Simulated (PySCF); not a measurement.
Saddle-point search, with input and output: B6SiH12 (part 1 of 2)

- system: B6SiH12 (nido-B6H10 (SiH3 for H, site c on B))
- method: PBE0-D3(BJ)/def2-SVP saddle search from the GFN2-xTB point and Hessian, gas phase (PySCF 2.14.0)

The run did not end well.

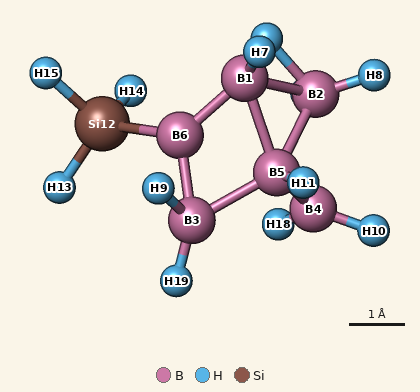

Figure 1. The input geometry (ball-and-stick view, seen on its broad side; atoms are numbered from 1 in the order of the input).

What the run reported:

- outcome: not converged
- total energy: −445.199130 hartree
- hardware: 1 CPU thread, shared host
- wall time: 7.6 min
- peak memory: 0.64 GiB

Diagnosis:

The run did not converge. At least one of its steps failed, so the values that rest on that step are not results.

The input:
```
{"job": {"xc": "PBE0", "basis": "def2-SVP", "kind": "refine"}, "charge": 0, "multiplicity": 1}
B     -0.148787    -1.015243     1.210121
B     -1.441678     0.339093     1.135573
B      1.635186     0.423345    -0.375781
B     -0.483770     2.010106     0.197588
B      0.365149     0.736521     0.849551
B      0.720662    -0.844374    -0.143432
H      0.179276    -1.502144     2.231971
H     -1.861313     0.631363     2.196681
H      2.216173    -0.644589     0.015828
H     -0.725717     2.979195     0.818620
H      1.015495     0.876867     1.837015
Si     0.264906    -1.494015    -1.939430
H      0.964563    -0.961899    -3.125013
H     -1.167315    -1.302466    -2.220058
H      0.506840    -2.952898    -2.029149
H     -1.396741    -1.062095     1.081421
H     -2.201906     0.542047     0.249633
H     -0.706219     2.096582    -0.954010
H      2.265197     1.144605    -1.037130
```

The first line tells a small driver script what to run in PySCF; the rest is the geometry in Å.

Launched with:
```bash
OMP_NUM_THREADS=1 python <driver script> task.json out
```

The program's output:
```
step      E/eV     max force
  0    -12113.64968   2.1324
  1    -12114.00885   0.9515
  2    -12114.04565   0.7065
  3    -12114.04902   0.6625
  4    -12114.13737   0.6901
  5    -12114.17691   0.5570
  6    -12114.22203   0.5036
  7    -12114.25001   0.6075
  8    -12114.23079   0.2991
  9    -12114.18820   0.7200
 10    -12114.23264   0.3217
 11    -12114.22077   0.2681
 12    -12114.19412   0.3173
 13    -12114.18199   0.2902
 14    -12114.14493   0.4271
 15    -12114.13198   0.2854
 16    -12114.12579   0.2718
 17    -12114.15100   0.3004
 18    -12114.21227   0.2753
 19    -12114.26333   0.2742
 20    -12114.33910   0.3024
 21    -12114.40061   0.4405
 22    -12114.49312   0.7281
 23    -12114.43628   0.3876
 24    -12114.48538   0.4254
```

Trajectory as extended XYZ (Å, eV, eV/Å), 25 frames, from step=0 to step=24:
```
19
Properties=species:S:1:pos:R:3:forces:R:3 step=0 energy=-12113.64968
B    -0.1488   -1.0152    1.2101    0.0390   1.0590   0.5150
B    -1.4417    0.3391    1.1356    1.5660  -0.4320   0.1700
B     1.6352    0.4233   -0.3758   -0.7780   0.6780  -0.3120
B    -0.4838    2.0101    0.1976   -0.2560  -0.2620  -0.2960
B     0.3651    0.7365    0.8496   -0.9530  -1.8510  -0.4610
B     0.7207   -0.8444   -0.1434    0.9190   0.8750   0.9200
H     0.1793   -1.5021    2.2320    0.1360  -0.2950   0.4920
H    -1.8613    0.6314    2.1967   -0.1080   0.0410   0.7140
H     2.2162   -0.6446    0.0158   -0.3010  -0.8910   0.1230
H    -0.7257    2.9792    0.8186   -0.2530   0.5720   0.6480
H     1.0155    0.8769    1.8370    0.5920  -0.2070   0.4460
Si    0.2649   -1.4940   -1.9394    0.0050  -0.2750  -0.9270
H     0.9646   -0.9619   -3.1250    0.3140   0.3510  -0.1450
H    -1.1673   -1.3025   -2.2201   -0.4480   0.2140   0.2120
H     0.5068   -2.9529   -2.0291    0.1240  -0.2990   0.2460
H    -1.3967   -1.0621    1.0814   -0.9290   0.0620  -0.1970
H    -2.2019    0.5420    0.2496   -0.2030   0.2800  -0.8610
H    -0.7062    2.0966   -0.9540   -0.0320  -0.0930  -0.8890
H     2.2652    1.1446   -1.0371    0.5670   0.4730  -0.3980
19
Properties=species:S:1:pos:R:3:forces:R:3 step=1 energy=-12114.00885
B    -0.1752   -0.9677    1.2328   -0.0100   0.2580   0.3800
B    -1.4148    0.3302    1.1691    0.7520   0.1100   0.1200
B     1.6468    0.4239   -0.4122   -0.6930   0.4630  -0.0810
B    -0.5170    1.9710    0.1954   -0.4230  -0.3330  -0.0870
B     0.3482    0.6804    0.8616   -0.2030  -0.6460  -0.2370
B     0.6979   -0.8032   -0.1480    0.8270   0.2200   0.4160
H     0.1485   -1.5261    2.2313    0.0470  -0.1850   0.2380
H    -1.8678    0.6336    2.2271   -0.0410   0.0130   0.3850
H     2.2547   -0.6335   -0.0149   -0.4270  -0.6510   0.1240
H    -0.8086    2.9315    0.8339   -0.2270   0.2820   0.3780
H     1.0886    0.8488    1.8007    0.2780  -0.1260   0.1290
Si    0.2614   -1.5050   -1.9549    0.0390  -0.1590  -0.5100
H     0.9961   -0.9653   -3.1246    0.1890   0.2150  -0.0820
H    -1.1797   -1.2844   -2.2155   -0.2480   0.1440   0.1390
H     0.5053   -2.9720   -1.9880    0.0660  -0.1500   0.1540
H    -1.4592   -1.0438    1.0784   -0.2910   0.0320  -0.2030
H    -2.1300    0.6102    0.2361    0.0050   0.3140  -0.5080
H    -0.6662    2.0650   -0.9814    0.0470  -0.0990  -0.5130
H     2.2709    1.2063   -1.0271    0.3120   0.2980  -0.2440
19
Properties=species:S:1:pos:R:3:forces:R:3 step=2 energy=-12114.04565
B    -0.2115   -0.9899    1.2563   -0.0160   0.2250   0.1570
B    -1.4005    0.3799    1.2009    0.2990  -0.2960   0.1130
B     1.6054    0.4203   -0.4134   -0.3720   0.4420  -0.0800
B    -0.5224    1.9436    0.1730   -0.3540  -0.2720  -0.0320
B     0.3220    0.6348    0.8717    0.3420  -0.2210  -0.0260
B     0.6664   -0.8187   -0.1352    0.6170  -0.0940   0.2050
H     0.1264   -1.5728    2.2441   -0.0280  -0.0700   0.1280
H    -1.8546    0.6785    2.2680    0.0320   0.0300   0.1970
H     2.2853   -0.5850    0.0158   -0.5290  -0.4680   0.0180
H    -0.7198    2.9520    0.7928   -0.2550   0.0660   0.2280
H     1.0955    0.8009    1.7933    0.1570  -0.0590   0.0000
Si    0.2892   -1.5135   -1.9825    0.0150   0.0060  -0.2280
H     1.0085   -0.8991   -3.1339    0.0960   0.1130   0.0230
H    -1.1702   -1.3174   -2.2085   -0.0840   0.0780   0.0930
H     0.5845   -2.9742   -2.0320    0.0480  -0.0560   0.1090
H    -1.5002   -1.0403    1.1071   -0.1910   0.2870  -0.1820
H    -2.1201    0.6593    0.2560    0.0410   0.3200  -0.3260
H    -0.6642    2.0103   -1.0154    0.0380  -0.1510  -0.2550
H     2.1803    1.2314   -1.0581    0.1430   0.1190  -0.1410
19
Properties=species:S:1:pos:R:3:forces:R:3 step=3 energy=-12114.04902
B    -0.2162   -0.9771    1.2780    0.0380  -0.0460   0.1900
B    -1.4193    0.3595    1.2116    0.4900   0.4440   0.0190
B     1.5750    0.4226   -0.4251   -0.2310   0.2750  -0.1680
B    -0.5286    1.9240    0.1868   -0.2040  -0.0940  -0.0090
B     0.3386    0.6189    0.8741   -0.2190  -0.1050   0.0230
B     0.6613   -0.8423   -0.1250    0.5490   0.0410   0.1350
H     0.1119   -1.5726    2.2648   -0.1160  -0.0430   0.0760
H    -1.8731    0.7035    2.2708    0.0750  -0.0470   0.0950
H     2.2937   -0.5609    0.0193   -0.5410  -0.3770  -0.0640
H    -0.6556    2.9534    0.8115   -0.2960  -0.1490   0.1030
H     1.1191    0.7717    1.7898    0.1400  -0.0460   0.0380
Si    0.3127   -1.5182   -1.9965    0.0320   0.0470  -0.1030
H     1.0551   -0.8829   -3.1256    0.0550   0.0680   0.0640
H    -1.1459   -1.3151   -2.2330   -0.0480   0.0700   0.0770
H     0.6047   -2.9820   -2.0562    0.0420  -0.0050   0.0980
H    -1.5319   -0.9855    1.1388   -0.0610  -0.1700  -0.2200
H    -2.1103    0.6677    0.2389    0.1590   0.2430  -0.0940
H    -0.6945    1.9857   -1.0011    0.0170  -0.1320  -0.1910
H     2.1032    1.2298   -1.1218    0.1180   0.0240  -0.0690
19
Properties=species:S:1:pos:R:3:forces:R:3 step=4 energy=-12114.13737
B    -0.2146   -0.9900    1.2876    0.1110  -0.1400   0.1310
B    -1.4007    0.3705    1.1886   -0.0430   0.0480   0.0410
B     1.5238    0.4630   -0.4504   -0.6620  -0.1930   0.0280
B    -0.5019    1.9344    0.1836   -0.1460  -0.0280   0.1180
B     0.3280    0.6042    0.8840    0.3010   0.1610  -0.0740
B     0.7152   -0.8579   -0.0934    0.6420   0.2160  -0.0250
H     0.0843   -1.5670    2.2941   -0.0890  -0.0250   0.0880
H    -1.8725    0.7005    2.2472    0.1010  -0.0390   0.0490
H     2.2133   -0.5834    0.0203   -0.5490  -0.3550  -0.0580
H    -0.5583    2.9756    0.8177   -0.3170  -0.3120  -0.0370
H     1.0972    0.7594    1.8134    0.0550  -0.0090   0.0050
Si    0.3215   -1.5041   -1.9778   -0.0030   0.0540  -0.0380
H     1.0322   -0.8340   -3.1100    0.0250   0.0470   0.0670
H    -1.1476   -1.3451   -2.1921   -0.0080   0.0720   0.0760
H     0.6563   -2.9621   -2.0667    0.0340   0.0700   0.1000
H    -1.5296   -1.0117    1.1142    0.0840   0.1660  -0.1960
H    -2.1031    0.6486    0.2151    0.1450   0.2340  -0.0380
H    -0.7196    1.9814   -0.9972    0.0940  -0.0750  -0.1720
H     2.0761    1.2176   -1.1783    0.2240   0.1100  -0.0670
19
Properties=species:S:1:pos:R:3:forces:R:3 step=5 energy=-12114.17691
B    -0.2004   -0.9932    1.3140    0.1050   0.0430   0.0320
B    -1.4174    0.3463    1.1879    0.0040   0.2590  -0.0500
B     1.4769    0.4532   -0.4757   -0.5440  -0.0360  -0.1140
B    -0.4739    1.9629    0.1711   -0.1000  -0.1550   0.1050
B     0.3207    0.6129    0.8662    0.1310   0.1180   0.0450
B     0.7287   -0.8755   -0.0729    0.4200   0.0480  -0.0510
H     0.1070   -1.5303    2.3386   -0.0730  -0.0420   0.0980
H    -1.8689    0.7091    2.2460    0.0840  -0.0660   0.0270
H     2.1321   -0.6416    0.0179   -0.3370  -0.3580  -0.0110
H    -0.5069    2.9907    0.8225   -0.2790  -0.2320  -0.0380
H     1.0676    0.7682    1.8158    0.0640  -0.0060  -0.0280
Si    0.3299   -1.4826   -1.9828    0.0430   0.0550  -0.0020
H     1.0586   -0.7915   -3.0945   -0.0190   0.0380   0.0900
H    -1.1341   -1.3393   -2.2237   -0.0360   0.0750   0.0770
H     0.6936   -2.9345   -2.0951    0.0120   0.0990   0.1200
H    -1.5226   -1.0168    1.1576    0.1060   0.0030  -0.1830
H    -2.1317    0.5865    0.2183    0.1220   0.1420  -0.0270
H    -0.7454    2.0147   -1.0029    0.1130  -0.0650  -0.0770
H     2.0866    1.1610   -1.2083    0.1840   0.0810  -0.0120
19
Properties=species:S:1:pos:R:3:forces:R:3 step=6 energy=-12114.22203
B    -0.1880   -0.9878    1.3564    0.0340   0.0510  -0.0580
B    -1.4137    0.3759    1.1744    0.0150  -0.4620   0.0990
B     1.4089    0.4293   -0.5394   -0.4810  -0.1460   0.0300
B    -0.4772    1.9554    0.1859   -0.0930  -0.1490  -0.0890
B     0.3220    0.6074    0.8625    0.3640   0.0070   0.0120
B     0.7391   -0.9133   -0.0416    0.1450   0.2880  -0.0980
H     0.1137   -1.4833    2.4060   -0.0550  -0.0320   0.0360
H    -1.8796    0.7361    2.2267    0.0790   0.0050   0.0100
H     2.0730   -0.6929   -0.0031   -0.0110  -0.2520   0.0450
H    -0.5180    2.9570    0.8647   -0.2720  -0.0830   0.0090
H     1.0798    0.7765    1.8018   -0.0170   0.0710  -0.0310
Si    0.3463   -1.4577   -1.9823   -0.0190   0.1000  -0.0010
H     1.1278   -0.7628   -3.0583   -0.0570   0.0050   0.0850
H    -1.1040   -1.2774   -2.2673   -0.0480   0.0580   0.0650
H     0.6970   -2.9085   -2.1058    0.0130   0.0430   0.1080
H    -1.5016   -1.0336    1.1956    0.0760   0.3230  -0.1850
H    -2.1293    0.5359    0.1925    0.1120   0.2250  -0.0310
H    -0.7516    2.0427   -0.9865    0.1390  -0.0700  -0.0710
H     2.0553    1.1012   -1.2821    0.0770   0.0200   0.0660
19
Properties=species:S:1:pos:R:3:forces:R:3 step=7 energy=-12114.25001
B    -0.1858   -0.9849    1.3903    0.0820   0.1380  -0.1280
B    -1.4032    0.3452    1.1738   -0.0180   0.0480   0.0810
B     1.3856    0.3797   -0.5735   -0.2180  -0.0890   0.0290
B    -0.4822    1.9495    0.1851   -0.1170  -0.2300  -0.0320
B     0.3355    0.6107    0.8558    0.2030  -0.1200   0.1020
B     0.7128   -0.9292   -0.0160    0.5850   0.1560  -0.0500
H     0.1010   -1.4546    2.4567   -0.0540  -0.0430  -0.0180
H    -1.8775    0.7327    2.2141    0.0560  -0.0240  -0.0200
H     2.0821   -0.7280   -0.0199   -0.3850  -0.1630  -0.0200
H    -0.5625    2.9235    0.8941   -0.2760   0.0000   0.0160
H     1.0847    0.8102    1.7915    0.0460   0.0440  -0.0120
Si    0.3435   -1.4267   -1.9770   -0.0120   0.0200  -0.0770
H     1.1500   -0.7211   -3.0283   -0.0980  -0.0270   0.0680
H    -1.1014   -1.2383   -2.2848   -0.0280   0.0310   0.0670
H     0.7183   -2.8734   -2.0949   -0.0310   0.0710   0.0880
H    -1.4971   -1.0267    1.1945    0.0390   0.0960  -0.1570
H    -2.0951    0.5250    0.1745    0.0950   0.1900  -0.0020
H    -0.7295    2.0738   -0.9898    0.1010  -0.1140  -0.0810
H     2.0208    1.0326   -1.3463    0.0310   0.0140   0.1450
19
Properties=species:S:1:pos:R:3:forces:R:3 step=8 energy=-12114.23079
B    -0.1745   -0.9774    1.3810    0.0310  -0.1490   0.0210
B    -1.4187    0.3188    1.1875   -0.0910   0.2420   0.0360
B     1.3875    0.3968   -0.5512   -0.1290   0.0590  -0.0610
B    -0.4699    1.9485    0.1514   -0.1090  -0.1420   0.0720
B     0.3157    0.6109    0.8563    0.2610   0.1050   0.0420
B     0.7215   -0.9185   -0.0270    0.2820  -0.0410   0.0480
H     0.1432   -1.4491    2.4393   -0.0720  -0.0260  -0.0330
H    -1.8595    0.7162    2.2397    0.0290  -0.0470  -0.0330
H     2.0570   -0.7468    0.0038   -0.1730  -0.1390  -0.0230
H    -0.5076    2.9614    0.8196   -0.2600  -0.1420  -0.0410
H     1.0554    0.8229    1.7993    0.0610   0.0100  -0.0600
Si    0.3362   -1.4108   -1.9862   -0.0270   0.0840  -0.0430
H     1.1727   -0.7296   -3.0301   -0.0850  -0.0070   0.0730
H    -1.0995   -1.1839   -2.3142   -0.0150   0.0380   0.0860
H     0.6667   -2.8649   -2.1001   -0.0080   0.0090   0.0780
H    -1.4885   -1.0438    1.2145    0.0490   0.0250  -0.1270
H    -2.1477    0.4793    0.2149    0.1270   0.1600  -0.0260
H    -0.7598    2.0212   -1.0188    0.1050  -0.0920  -0.0710
H     2.0700    1.0486   -1.2796    0.0260   0.0540   0.0630
19
Properties=species:S:1:pos:R:3:forces:R:3 step=9 energy=-12114.18820
B    -0.1811   -1.0178    1.3692    0.0400   0.3930  -0.1930
B    -1.4196    0.3353    1.1941    0.0310  -0.0260  -0.0070
B     1.3889    0.4383   -0.5293   -0.2180  -0.1660   0.1110
B    -0.4583    1.9365    0.1347   -0.0780  -0.0680  -0.0060
B     0.3176    0.6128    0.8701    0.0150  -0.2030   0.1680
B     0.7087   -0.8982   -0.0347    0.7060   0.0660  -0.1250
H     0.1483   -1.5040    2.4126   -0.0550  -0.0410   0.0700
H    -1.8598    0.7167    2.2506    0.0300  -0.0330   0.0010
H     2.0917   -0.6823   -0.0039   -0.5030  -0.1600  -0.0530
H    -0.4557    2.9834    0.7548   -0.2850  -0.1940  -0.0660
H     1.0502    0.7819    1.8202    0.1230   0.0910   0.0340
Si    0.3323   -1.4147   -1.9841   -0.0190   0.0530  -0.0360
H     1.1969   -0.7720   -3.0288   -0.0820   0.0090   0.0830
H    -1.0975   -1.1544   -2.3163   -0.0040   0.0470   0.0680
H     0.6103   -2.8838   -2.0800   -0.0020   0.0530   0.0790
H    -1.4930   -1.0463    1.2228    0.0200   0.0780  -0.1400
H    -2.1541    0.4876    0.2253    0.1110   0.1480   0.0020
H    -0.7682    1.9445   -1.0371    0.1310  -0.0340   0.0450
H     2.0424    1.1363   -1.2403    0.0400  -0.0150  -0.0330
19
Properties=species:S:1:pos:R:3:forces:R:3 step=10 energy=-12114.23264
B    -0.1761   -0.9780    1.3863    0.0260  -0.0020  -0.0470
B    -1.4189    0.3300    1.1840    0.0070   0.0920   0.0110
B     1.3797    0.3846   -0.5667   -0.1030   0.0460  -0.0020
B    -0.4753    1.9531    0.1661   -0.0940  -0.0730   0.0420
B     0.3230    0.6126    0.8495    0.1200   0.0050   0.0860
B     0.7146   -0.9235   -0.0248    0.2830  -0.0530   0.0280
H     0.1446   -1.4368    2.4482   -0.0720  -0.0520  -0.0170
H    -1.8668    0.7294    2.2312    0.0320  -0.0320  -0.0140
H     2.0492   -0.7620   -0.0056   -0.1810  -0.1170  -0.0240
H    -0.5209    2.9531    0.8564   -0.2630  -0.1680  -0.0780
H     1.0626    0.8244    1.7901    0.0800   0.0240  -0.0290
Si    0.3373   -1.4138   -1.9898   -0.0220   0.0400  -0.0340
H     1.1703   -0.7252   -3.0304   -0.0860   0.0020   0.0580
H    -1.0996   -1.2082   -2.3266   -0.0120   0.0370   0.0910
H     0.6955   -2.8634   -2.0973   -0.0260   0.0350   0.0780
H    -1.4887   -1.0402    1.2212    0.0360   0.0780  -0.1290
H    -2.1407    0.4790    0.2029    0.1320   0.1730  -0.0030
H    -0.7582    2.0513   -1.0052    0.1050  -0.1010  -0.0460
H     2.0683    1.0334   -1.2897    0.0360   0.0650   0.0280
19
Properties=species:S:1:pos:R:3:forces:R:3 step=11 energy=-12114.22077
B    -0.1738   -0.9710    1.3909   -0.0210  -0.0820   0.0130
B    -1.4240    0.3304    1.1741   -0.0030   0.1380   0.0150
B     1.3705    0.3763   -0.5730   -0.0300   0.1280  -0.0170
B    -0.4625    1.9623    0.1766   -0.1090  -0.1270  -0.0040
B     0.3216    0.6100    0.8536    0.1480   0.0750  -0.0510
B     0.7141   -0.9305   -0.0242    0.1860  -0.0410   0.0660
H     0.1505   -1.4258    2.4539   -0.0850  -0.0580  -0.0250
H    -1.8821    0.7478    2.2119    0.0480  -0.0590  -0.0390
H     2.0416   -0.7729   -0.0044   -0.1420  -0.1100  -0.0300
H    -0.5147    2.9516    0.8772   -0.2340  -0.1200  -0.0520
H     1.0623    0.8224    1.7926    0.0800   0.0170  -0.0200
Si    0.3356   -1.4182   -1.9933   -0.0200   0.0090   0.0060
H     1.1411   -0.7024   -3.0351   -0.0700   0.0100   0.0380
H    -1.1071   -1.2468   -2.3195   -0.0290   0.0410   0.0920
H     0.7308   -2.8587   -2.1136   -0.0310   0.0630   0.0880
H    -1.4880   -1.0314    1.2354    0.0220   0.0040  -0.1210
H    -2.1374    0.4602    0.1829    0.1620   0.1590   0.0310
H    -0.7457    2.0741   -0.9941    0.1150  -0.1020  -0.0330
H     2.0672    1.0227   -1.2921    0.0140   0.0550   0.0420
19
Properties=species:S:1:pos:R:3:forces:R:3 step=12 energy=-12114.19412
B    -0.1856   -0.9681    1.3978    0.1200  -0.0060  -0.0390
B    -1.4289    0.3298    1.1676   -0.0110   0.0110  -0.0340
B     1.3823    0.3572   -0.5690    0.0980   0.0720  -0.0600
B    -0.4569    1.9763    0.1751   -0.1010  -0.0230  -0.0190
B     0.3243    0.6173    0.8327   -0.0900  -0.1030   0.1970
B     0.7004   -0.9370   -0.0192    0.2980  -0.1090  -0.0040
H     0.1621   -1.4030    2.4621   -0.0860  -0.0580  -0.0200
H    -1.8895    0.7626    2.1969    0.0400  -0.0400  -0.0210
H     2.0415   -0.7959    0.0108   -0.3000  -0.0630  -0.0700
H    -0.5140    2.9564    0.8902   -0.2170  -0.1380  -0.0710
H     1.0652    0.8279    1.7729    0.0660   0.0190  -0.0100
Si    0.3317   -1.4175   -1.9974   -0.0160   0.0250   0.0040
H     1.1019   -0.6629   -3.0411   -0.0800  -0.0090   0.0600
H    -1.1189   -1.2813   -2.3072   -0.0190   0.0410   0.0970
H     0.7654   -2.8454   -2.1428   -0.0280   0.0830   0.1030
H    -1.4968   -1.0502    1.2646    0.0820   0.1950  -0.1380
H    -2.1404    0.4274    0.1725    0.1560   0.1730   0.0320
H    -0.7416    2.1063   -0.9932    0.0940  -0.1100  -0.0360
H     2.0978    1.0002   -1.2732   -0.0050   0.0420   0.0280
```

Hardware used: one thread of Arm Neoverse V1. The machine was shared with other jobs.
